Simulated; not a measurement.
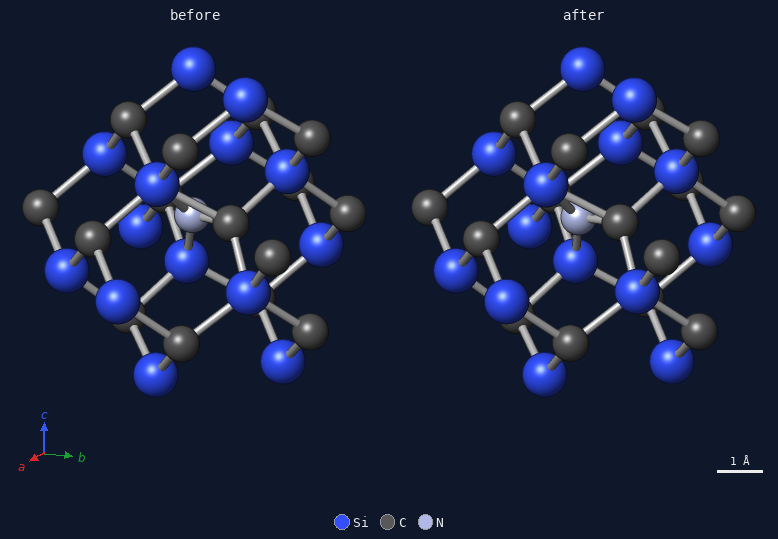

The structure of a defect cell of composition Si32C32N (cell charge −1) before (left) and after (right) a relaxation, at one scale.

The picture is a ball-and-stick view of the atoms within 4.2 Å of the atom that moves most (axes of the cell of the calculation), seen slightly off an axis.

The calculation used DFT, HSE06, PAW, plane waves. Set-up: plane-wave cutoff 420 eV; k-point mesh 1 × 1 × 1; mesh shifted by (0.25, 0.25, 0.25); no spin polarisation; atoms relaxed in a fixed cell; force threshold 0.03 eV/Å; at most 80 steps.

**What changed between the two?**

The N atom moves most: 0.085 Å along [3 −2 −2]. By element the largest moves are N 0.085 Å, Si 0.026 Å, C 0.023 Å. The lattice vectors keep their values. Near-neighbour distances that change, for instance: N–Si 1.795 → 1.757 Å, N–Si 1.641 → 1.624 Å, C–Si 1.819 → 1.807 Å, C–Si 1.932 → 1.943 Å. Bond angles that change, for instance: Si–C–N 93.8° → 98.3°, Si–N–Si 146.7° → 151.2°, Si–C–N 126.0° → 123.0°. After 7 geometry steps the energy has fallen by 22.3 meV per cell of the calculation. Largest force component: 0.48 eV/Å at the start, 0.016 eV/Å at the end.

Limits of the set-up: the cell is charged, on a uniform background, and energies carry no finite-size correction.

The HSE06 relaxation behind this (65 atoms in its input) needed 7.5 min of wall time on 7 threads of Arm Neoverse V2. The host was shared, and the program was a development build.
